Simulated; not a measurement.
# Sc (fcc type): how the settings move a relaxation

Aim: see which settings change the result for Sc (fcc type), by how much, and at what cost.

Method: reference: DFT, PBEsol, PAW with the program's default frozen-core files, scalar-relativistic.

1 further run of the same task is left out (it didn't finish). Runs told in other sessions of the task aren't counted.

## (1) The structure to begin with

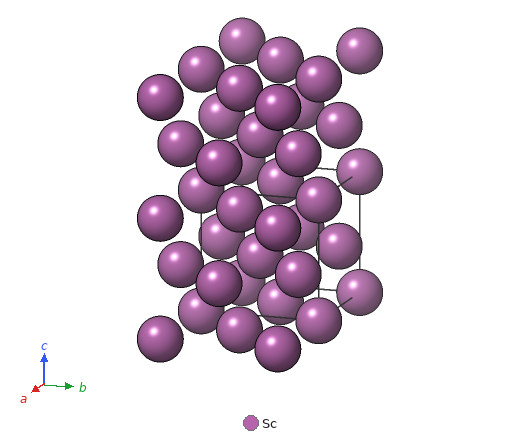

Start, viewed slightly off an axis; scandium pink. 2×1×2 cells are drawn. Atoms on the faces are drawn again on the opposite ones. The cell drawn here is the conventional one.

Coordinates:

```cif
data_structure
_symmetry_space_group_name_H-M 'Fm-3m'
_symmetry_Int_Tables_number 225
_cell_length_a 4.5607
_cell_length_b 4.5607
_cell_length_c 4.5607
_cell_angle_alpha 90.000
_cell_angle_beta 90.000
_cell_angle_gamma 90.000
_cell_volume 94.86
loop_
_atom_site_label
_atom_site_type_symbol
_atom_site_symmetry_multiplicity
_atom_site_Wyckoff_symbol
_atom_site_fract_x
_atom_site_fract_y
_atom_site_fract_z
_atom_site_occupancy
Sc1 Sc 4 a 0.00000 0.00000 0.00000 1
```

## (2) Reference

The input, input.yaml:

```yaml
crystal:
  lattice:
    - [0.0, 2.2803621052, 2.2803621052]
    - [2.2803621052, 0.0, 2.2803621052]
    - [2.2803621052, 2.2803621052, 0.0]
  atoms:
    - { symbol: Sc, position: [0.0, 0.0, 0.0] }
kpoints:
  mp_grid: { grid: [14, 14, 14] }
scf:
  occupations: { method: fermi_dirac, width: 0.08 }
hamiltonian:
  xc: pbesol
  pseudopotentials: { kind: paw }
output:
  forces: true
  stress: true
relax:
  f_tol: 0.005
  max_steps: 40
  cell: {}
```

The run is started by

```
$ dft run input.yaml --threads 1 --pin off --max-ram 2048MiB --backend cpu --events-out ev --progress --plain --runs-dir out
```

From the output:

```text
[...]
Basis set: ecut = 420 eV, 459 PW (Γ), exchange–correlation on 48×48×48 points (8 copies of the dense FFT grid, shifted against one another)
[...]
k-points: 104 of 2744
[...]
SCF iter   1: F=—  HF=-2111.343211 eV  |F-HF|=—  |Δ(HF+E_count)|=         —  Δρ=3.48e-3  dr2=2.16e-3  ethr=1.77e-3  ⟨swp⟩=4.2  Hψ=5353  notcnv=0
preconditioner: auto → none  [metal: Δε(μ)=0.031 eV  Ē_g=4.039 eV  σ=0.080 eV  W_gap=0.10  n_scr=8 (ndim 8)  ℏωp=13.2 eV  f_vac=0.000  D(μ)=1.82/eV (n_scr^D=14)  sad-step TF]
SCF iter   2: F=—  HF=-2111.342117 eV  |F-HF|=—  |Δ(HF+E_count)|=   1.09e-3  Δρ=1.41e-3  dr2=3.36e-4  ethr=1.97e-5  ⟨swp⟩=2.4  Hψ=2362  notcnv=0
[...]
relax step   1: F+E_penalty+E_count = -2111.34205424 eV  Δ(F+E_penalty+E_count) = +0.000e0 eV  max|allowed force component| = 0.000e0 eV/Å  Δτ_max = 0.0000 Å  P = -0.153 GPa  Ω = 23.716 Å³  (6 SCF iters, dr2 threshold 1.00e-7 eV, accepted)
[...]
relax step   2: F+E_penalty+E_count = -2111.34209192 eV  Δ(F+E_penalty+E_count) = -3.767e-5 eV  max|allowed force component| = 0.000e0 eV/Å  Δτ_max = 0.0000 Å  P = +0.019 GPa  Ω = 23.640 Å³  energy of the carried Pulay correction = +5.753e-6 eV  (2 SCF iters, 
[...]
SCF iter   4: F=—  HF=-2111.342087 eV  |F-HF|=—  |Δ(HF+E_count)|=  4.14e-11  Δρ=2.35e-7  dr2=1.52e-11  ethr=1.33e-12  ⟨swp⟩=2.2  Hψ=1668  notcnv=0
SCF iter   5: F=-2111.342087 eV  HF=-2111.342087 eV  |F-HF|=9.09e-13  |Δ(HF+E_count)|=  3.64e-12  Δρ=4.53e-8  dr2=5.19e-13  ethr=1.00e-12  ⟨swp⟩=4.1  Hψ=3173  notcnv=0
[...]
relax step   3: F+E_penalty+E_count = -2111.34208680 eV  Δ(F+E_penalty+E_count) = +5.117e-6 eV  max|allowed force component| = 0.000e0 eV/Å  Δτ_max = 0.0000 Å  P = +0.018 GPa  Ω = 23.640 Å³  stress off target by 1.83e-2 GPa  SCF on the basis re-selected at thi
[...]
SCF converged after 5 iterations
Free energy (F): -2111.342087 eV
[...]
E sigma→0 (E₀):  -2111.322887 eV
[...]
Fermi energy:    9.697347 eV
[...]
  P = ⅓ Tr σ = 0.0183 GPa (0.183 kbar)
--- Relaxed structure (2 steps of the walk, 2 accepted, 1 SCFs on fresh bases) ---
[...]
```

Wall time 4.2 s (1 thread of Arm Neoverse V1, shared host); peak memory 0.3 GiB.

## (3) Changed: occupations.method tetrahedron_uncorrected, width left out

input.yaml: that of step 2 with these lines changed.

```diff
@@ -10,3 +10,3 @@
 scf:
-  occupations: { method: fermi_dirac, width: 0.08 }
+  occupations: { method: tetrahedron_uncorrected }
 hamiltonian:
```

The run is started by

```
$ dft run input.yaml --threads 1 --pin off --max-ram 2048MiB --backend cpu --events-out ev --progress --plain --runs-dir out
```

Log:

```text
Warning: relax: with tetrahedron occupations the Hellmann–Feynman forces and the energy need not agree along the walk (scf.occupations.method in the input reference, under Limitations); prefer a smearing scheme for the relaxation and re-run the relaxed geometry with tetrahedron occupations for the final energies/DOS
Engine: dft
Pseudopotentials: kind: paw
Pseudopotential: Sc, paw, valence charge 11, recommended cutoff 420 eV (normal)
Functional definition: PBEsol
  exchange = pbesol_x
  correlation = pbesol_c
Crystal: 1 atoms, lattice volume = 23.716 Å³
Basis set: ecut = 420 eV, 459 PW (Γ), exchange–correlation on 48×48×48 points (8 copies of the dense FFT grid, shifted against one another)
Bands: 10, of which v1, the nominal top of the filled ones, is band 6 counted from 1 (5 counted from 0)
Symmetry: 48 space group operations
Space group: Fm-3m (ITA 225), of the structure as read, at distance tolerance 2.9e-5 Å
k-points: 104 of 2744
Non-local potential: Sc, projectors of the file, l = 0: 3, l = 1: 2, l = 2: 3, l = 3: 1
PAW form: soft (Blöchl's): semilocal exchange-correlation on the pseudo side does not see the compensation charge
PAW frozen core: Sc, regenerated for the run's functional, and the local potential with it (the file was generated under x = pbe(κ = 0.804, μ = 0.2195149727645171), c = pbe(β = 0.06672455060314922))
PAW one-centre angular grid: Sc, 590 points (default); XC on 64 Gauss nodes
Initial density: superposition of atomic densities (neutral atoms: chi_scale 0, normalization atom), corrected by the library's trained network
Initial wavefunctions: pseudopotential atomic-orbital guess
Functional: x = pbesol(κ = 0.804, μ = 0.12345679012345678), c = pbesol(β = 0.046)
SCF iter   1: F=—  HF=-2111.313412 eV  |F-HF|=—  |Δ(HF+E_count)|=         —  Δρ=3.41e-3  dr2=1.95e-3  ethr=1.77e-3  ⟨swp⟩=4.5  Hψ=5363  notcnv=0
preconditioner: auto → none  [metal: no gap  n_scr=8 (ndim 8)  ℏωp=13.2 eV  f_vac=0.000  sad-step TF]
SCF iter   2: F=—  HF=-2111.312416 eV  |F-HF|=—  |Δ(HF+E_count)|=   9.96e-4  Δρ=1.43e-3  dr2=3.30e-4  ethr=1.78e-5  ⟨swp⟩=3.0  Hψ=2746  notcnv=0  defer=34
SCF iter   3: F=—  HF=-2111.312359 eV  |F-HF|=—  |Δ(HF+E_count)|=   5.68e-5  Δρ=2.31e-4  dr2=7.98e-6  ethr=3.00e-6  ⟨swp⟩=3.0  Hψ=2002  notcnv=0  defer=34
SCF iter   4: F=—  HF=-2111.312362 eV  |F-HF|=—  |Δ(HF+E_count)|=   3.30e-6  Δρ=5.85e-5  dr2=7.25e-7  ethr=7.26e-8  ⟨swp⟩=3.0  Hψ=1975  notcnv=0  defer=34
iter 5 did not close the SCF: its close was put off for the readings that it lacked (scf_convergence_deferred on its scf_iter line)
SCF iter   5: F=-2111.312362 eV  HF=-2111.312362 eV  |F-HF|=2.44e-9  |Δ(HF+E_count)|=   2.09e-7  Δρ=6.39e-6  dr2=2.18e-9  ethr=6.59e-9  ⟨swp⟩=3.0  Hψ=2012  notcnv=0  defer=34
SCF iter   6: F=-2111.312362 eV  HF=-2111.312362 eV  |F-HF|=4.09e-12  |Δ(HF+E_count)|=   2.70e-9  Δρ=3.61e-7  dr2=1.21e-11  ethr=1.98e-11  ⟨swp⟩=1.0  Hψ=3058  notcnv=0
SCF 1 converged in 6 iterations: F = -2111.312362 eV  dr2 = 1.21e-11
relax step   1: F+E_penalty+E_count = -2111.31236187 eV  Δ(F+E_penalty+E_count) = +0.000e0 eV  max|allowed force component| = 0.000e0 eV/Å  Δτ_max = 0.0000 Å  P = -0.282 GPa  Ω = 23.716 Å³  (6 SCF iters, dr2 threshold 1.00e-7 eV, accepted)
Crystal: 1 atoms, lattice volume = 23.576 Å³
Initial density: handed on by an earlier stage of this run
Initial wavefunctions: those handed on with the density
iter 1 solved again at ethr=1.22e-9 eV; its pass at ethr=3.10e-3 eV (dr2=1.34e-7 eV) is discarded
SCF iter   1: F=—  HF=-2111.312478 eV  |F-HF|=—  |Δ(HF+E_count)|=         —  Δρ=3.43e-5  dr2=1.36e-7  ethr=1.22e-9  ⟨swp⟩=3.1  Hψ=7872  notcnv=0
preconditioner: auto → none  [metal: no gap  n_scr=8 (ndim 8)  ℏωp=13.2 eV  f_vac=0.000]
SCF iter   2: F=—  HF=-2111.312480 eV  |F-HF|=—  |Δ(HF+E_count)|=   1.46e-6  Δρ=1.81e-5  dr2=3.86e-8  ethr=9.09e-10  ⟨swp⟩=2.1  Hψ=3604  notcnv=0
SCF iter   3: F=-2111.312480 eV  HF=-2111.312480 eV  |F-HF|=4.71e-10  |Δ(HF+E_count)|=   2.75e-7  Δρ=1.58e-6  dr2=4.22e-10  ethr=3.51e-10  ⟨swp⟩=3.4  Hψ=2652  notcnv=0
SCF 2 converged in 3 iterations: F = -2111.312480 eV  dr2 = 4.22e-10
relax step   2: F+E_penalty+E_count = -2111.31248015 eV  Δ(F+E_penalty+E_count) = -1.183e-4 eV  max|allowed force component| = 0.000e0 eV/Å  Δτ_max = 0.0000 Å  P = +0.037 GPa  Ω = 23.576 Å³  energy of the carried Pulay correction = +1.064e-5 eV  (3 SCF iters, dr2 threshold 1.00e-7 eV, accepted)
Initial wavefunctions: pseudopotential atomic-orbital guess (no wavefunctions were taken with the density)
iter 1 solved again at ethr=5.65e-8 eV; its pass at ethr=3.10e-3 eV (dr2=6.22e-6 eV) is discarded
SCF iter   1: F=—  HF=-2111.312469 eV  |F-HF|=—  |Δ(HF+E_count)|=         —  Δρ=4.94e-6  dr2=9.72e-10  ethr=5.65e-8  ⟨swp⟩=3.0  Hψ=8422  notcnv=0
eigensolver tolerance schedule: the retry pair's looser diagonalisation over-reported the residual by 6397.39 of it (diagonalisation noise at 0.13 of the residual, at the tolerance the schedule requests for it); recorded, not acted on — ethr = c·dr2/N_el stays at c = 1.0e-1
SCF iter   2: F=—  HF=-2111.312472 eV  |F-HF|=—  |Δ(HF+E_count)|=   2.45e-6  Δρ=2.44e-6  dr2=1.74e-10  ethr=8.83e-12  ⟨swp⟩=2.6  Hψ=2025  notcnv=0
SCF iter   3: F=—  HF=-2111.312472 eV  |F-HF|=—  |Δ(HF+E_count)|=  2.13e-10  Δρ=4.72e-7  dr2=1.11e-11  ethr=1.58e-12  ⟨swp⟩=2.4  Hψ=1673  notcnv=0
SCF iter   4: F=-2111.312472 eV  HF=-2111.312472 eV  |F-HF|=0.00e0  |Δ(HF+E_count)|=  6.37e-12  Δρ=3.89e-8  dr2=2.59e-13  ethr=1.00e-12  ⟨swp⟩=4.1  Hψ=3207  notcnv=0
SCF 3 converged in 4 iterations: F = -2111.312472 eV  dr2 = 2.59e-13
relax step   3: F+E_penalty+E_count = -2111.31247163 eV  Δ(F+E_penalty+E_count) = +8.525e-6 eV  max|allowed force component| = 0.000e0 eV/Å  Δτ_max = 0.0000 Å  P = +0.037 GPa  Ω = 23.576 Å³  stress off target by 3.71e-2 GPa  SCF on the basis re-selected at this cell (its energy is not comparable with the rows above)  (4 SCF iters)
basis re-selected at this cell: Δ(F+E_penalty+E_count) = +8.525e-6 eV, ΔP = +0.000 GPa vs the last step (what re-selecting the basis moved, of the pressure what is left beyond the Pulay correction that the steps carried, after the strain that the cell walked since its last selection, with what the two solves' SCF thresholds leave and, on support functions, any second-order correction that the steps lacked; it is no measure of the basis error at this ecutwfc). This SCF's stress stands 3.71e-2 GPa from its target on what of the cell is left free (relax.cell.stress_tol is 5.00e-2 GPa) and its largest allowed force component is 0.00e0 eV/Å (relax.f_tol is 5.00e-3 eV/Å): within both
SCF converged after 4 iterations
Free energy (F): -2111.312472 eV
Harris-Foulkes:  -2111.312472 eV  (|F-HF|=0.00e0)
Internal energy: -2111.312472 eV  (E = F + TS)
E sigma→0 (E₀):  -2111.312472 eV
Fermi energy:    9.721647 eV
--- Per-component energies (eV) ---
  E_band       = -161.735826
  E_kinetic    = 260.834963
  E_local      = -825.479801  (includes V_loc(G=0)·N_el)
  E_nonlocal   = 84.742083
  E_hartree    = 281.324626
  E_xc         = -103.149505
  E_vxc        = -128.299250  (∫ρ·V_xc dr)
  E_paw        = -932.193700  (= ΣΔE_a)
  E_vpaw       = -116.183070  (= ΣTr[D̂ρ^β])
  E_aug_tail   = 0.000010  (compensation charges beyond the density's cutoff)
  E_ewald      = -877.520173
  E_core_change = 0.129025  (= ΣΔE_core)
  E_smearing   = -0.000000  (= −TS)
  E_closure    = 0.000000  (closes the sum)
  Σ components = -2111.312472   (vs F -2111.312472, Δ=0.00e0)
--- Forces (eV/Å), atoms counted from 1 ---
  atom   1  Sc    -0.00000000    -0.00000000    -0.00000000
  max |Σ_I F_I| component: 4.11e-32 eV/Å
--- Stress (GPa, compression-positive) ---
        0.037135       0.000000      -0.000000
        0.000000       0.037135       0.000000
       -0.000000       0.000000       0.037135
  P = ⅓ Tr σ = 0.0371 GPa (0.371 kbar)
--- Band table (eV; the first three rows and the last of 104) ---
  k-point 0: bands = ["-39.3690", "-17.8436", "-17.8436", "-17.8436", "4.4530", "11.3730", "11.3730", "11.3730", "12.8415", "12.8415"]
  k-point 1: bands = ["-39.3654", "-17.8676", "-17.8466", "-17.8466", "4.5875", "11.2700", "11.4238", "11.4238", "12.8048", "12.8048"]
  k-point 2: bands = ["-39.3553", "-17.9343", "-17.8551", "-17.8551", "4.9786", "11.0007", "11.5404", "11.5404", "12.7414", "12.7414"]
  k-point 103: bands = ["-39.2717", "-18.1764", "-18.1159", "-18.0150", "8.9541", "9.7129", "10.2209", "12.4206", "14.0561", "16.3850"]
--- Relaxed structure (2 steps of the walk, 2 accepted, 1 SCFs on fresh bases) ---
  F+E_penalty+E_count = -2111.31247163 eV   max|allowed force component| = 0.000e0 eV/Å   (the final SCF, on the basis selected at the relaxed cell)
  cell:  # Å, volume = 23.5759 Å³
    - [-3.980759400699679e-35, 2.275864202901958, 2.275864202901958]
    - [2.275864202901958, 1.751534136307859e-35, 2.275864202901958]
    - [2.275864202901958, 2.275864202901958, 8.279979553455333e-35]
  atoms:
    - { symbol: Sc, position: [0.0, 0.0, 0.0] }
```

Run time: 4.3 s. Hardware: 1 thread of Arm Neoverse V1, shared host; peak memory 0.3 GiB.

Changing the smearing moves the energy by +10.4 meV/atom (σ→0 values), and the final volume goes from 23.64 to 23.58 Å³.

## (4) All runs together

| run | ending | energy change | pressure (GPa) | gap (eV) | force (eV/Å) | cycles | time |
| --- | --- | --- | --- | --- | --- | --- | --- |
| reference | converged | 0 | 0.0 | 0.00 | 0.00 | 13 | 4.2 s |
| 1: occupations.method tetrahedron_uncorrected, width left out | converged | +10.4 meV/atom (σ→0) | 0.0 | 0.00 | 0.00 | 13 | 4.3 s |

Changing the smearing moves the energy by +10.4 meV/atom (σ→0 values), and the final volume goes from 23.64 to 23.58 Å³.
